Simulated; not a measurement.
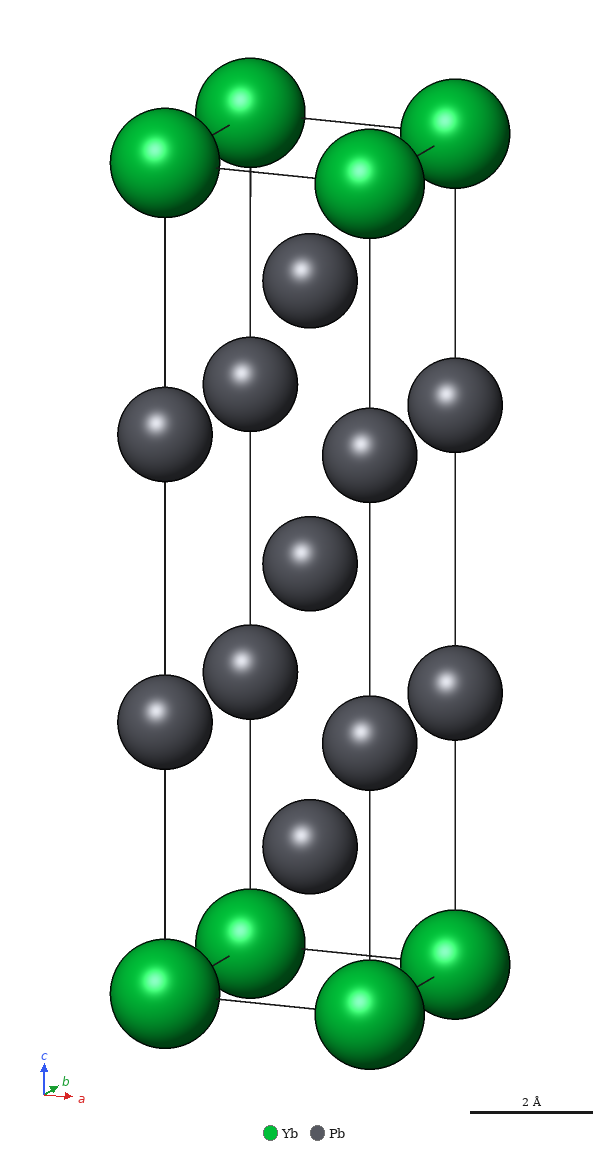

Structure drawing (spheres-only), viewed slightly off an axis. The box is the conventional unit cell; atoms on or close to its faces, edges and corners are drawn wherever they repeat.

YbPb₅, space group P4/mmm (No. 123), a = 3.653 Å, b = 3.653 Å, c = 14.112 Å, α = 90.00°, β = 90.00°, γ = 90.00°. Origin of the cell: a structure type filled with these elements by a generator (whether the compound takes this form wasn't checked). Earlier steps of the study may have refined or changed the cell and positions. It was run through an electronic-structure code as a DFT input.

This one geometry was computed with an electronic-structure code (DFT, plane waves, PAW) at three levels of theory: r2SCAN, PBEsol and PBE.

> Which level gives the highest pressure at this volume, and what does that say about its equilibrium volume?

Highest: PBE (0.0 GPa), which points to the largest equilibrium volume. Lowest, with the smallest volume: PBEsol (-2.6 GPa). Levels within 0.5 GPa of each other can't be told apart.

> How does the band gap change with the level of theory?

All levels give a metal.

> Collect the results in a table.

| level | cutoff (eV) | k-mesh of the run's cell | gap (eV) | pressure (GPa) |
| --- | --- | --- | --- | --- |
| r2SCAN | 500 | 10×10×4 | metal | -1.2 |
| PBEsol | 420 | 10×10×4 | metal | -2.6 |
| PBE | 420 | 10×10×4 | metal | 0.0 |

Gaps are taken on the k-mesh, the band path or extra points of each run.

Wall-clock times with 6 atoms in the input: PBEsol single point, 2.8 min; PBE single point, 2.8 min; r2SCAN single point, 5.3 min. They ran on one thread of Arm Neoverse V1. Launch command: `dft run input.yaml --threads 1 --pin off --max-ram 2560MiB --backend cpu --events-out ev --progress --plain --runs-dir out`. This isn't a like-for-like benchmark. The hosts were shared, and the program was a development build.
